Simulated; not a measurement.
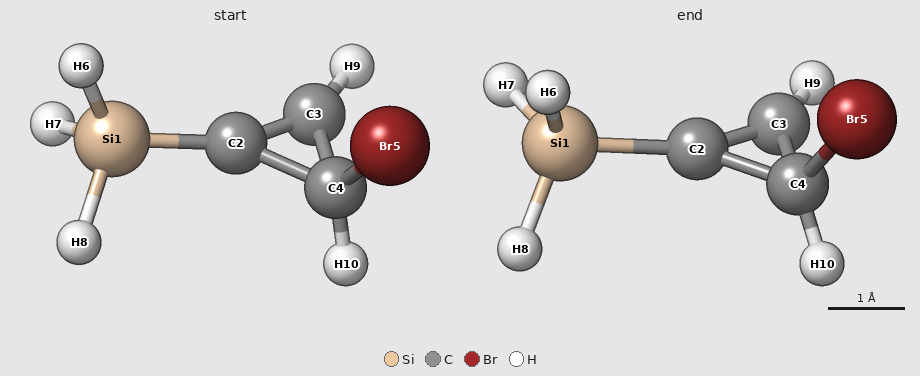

The structure of C$_{3}$H$_{5}$BrSi (coarse preliminary run) before (left) and after (right) a relaxation, at one scale.

The picture is a ball-and-stick view, seen from a free direction.

The start comes from a force field.

The calculation used an electronic-structure code, RKS PBE-D4/def2-SVP. Set-up: force threshold 0.03 eV/Å; at most 200 steps.

Question: What changed between the two?

Answer: The largest moves after the best rigid fit, 0.55 Å, are those of H7 and H8. Largest moves by element: H 0.55 Å, Br 0.36 Å, C 0.20 Å, Si 0.17 Å. Near-neighbour distances that change, for instance: Si1–C2 1.677 → 1.861 Å, C4–Br5 1.856 → 1.988 Å, Si1–H6 1.424 → 1.502 Å, C2–C3 1.271 → 1.327 Å. Bond angles that change, for instance: Br5–C4–H10 122.2° → 107.2°, C2–C4–H10 112.3° → 123.9°, C3–C4–H10 113.6° → 125.0°. Among other motions, torsion angles change about Si1–C2 by about 30°. After 11 accepted moves (12 points after the start) the energy has fallen by 0.921 eV. The largest force component goes from 4.9 to 0.02 eV/Å. The line search rejected the trial step at point 5 of the run, counted from 0. The forces were under the threshold at step 7 (counted from 0), but the run went on from there.

The run behind this (10 atoms in its input) took 16 s (wall time) on 4 threads of Arm Neoverse V2. Launch command: `dft run in.yaml --threads 4 --pin off --events-out ev --progress --plain --max-ram 10444MiB`. The host was shared, and the program was a development build.
